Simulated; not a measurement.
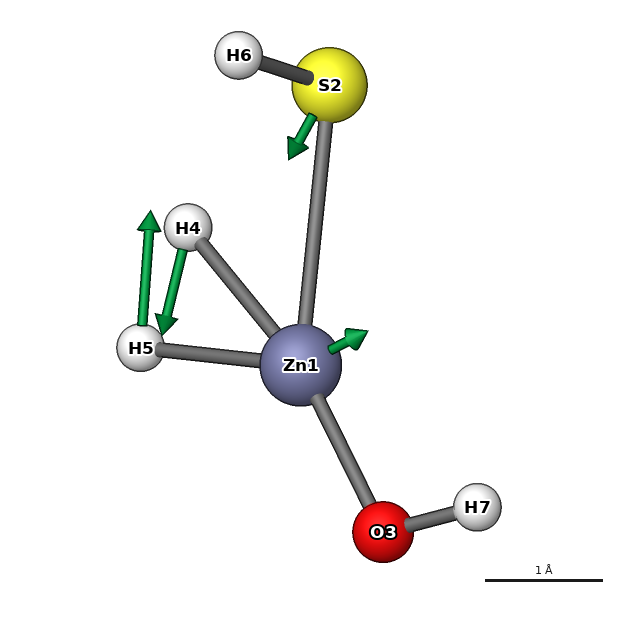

Arrows show the forces on the atoms, 1 Å of arrow for 1 eV/Å; forces under a tenth of the largest aren't drawn. Level of theory: PBE0-D4/def2-SVP.

### On which atom is the force largest, and how large is it?

On H5: 1.01 eV/Å.

List the force components in the frame of the picture (x right, y up, z towards the viewer), in eV/Å.

```json
{"atom": "Zn1", "Fx": "0.33", "Fy": "0.17", "Fz": "0.18"}
{"atom": "S2", "Fx": "−0.22", "Fy": "−0.39", "Fz": "−0.07"}
{"atom": "O3", "Fx": "0.01", "Fy": "−0.01", "Fz": "0.01"}
{"atom": "H4", "Fx": "−0.18", "Fy": "−0.75", "Fz": "0.01"}
{"atom": "H5", "Fx": "0.07", "Fy": "1.00", "Fz": "−0.12"}
{"atom": "H6", "Fx": "0.00", "Fy": "−0.01", "Fz": "−0.01"}
{"atom": "H7", "Fx": "−0.01", "Fy": "0.01", "Fz": "0.00"}
```

The PBE0-D4/def2-SVP run behind this (7 atoms in its input) took 28 s (wall time) on 4 threads of Arm Neoverse V1. The host was shared, so the time is rough. The program was a development build.
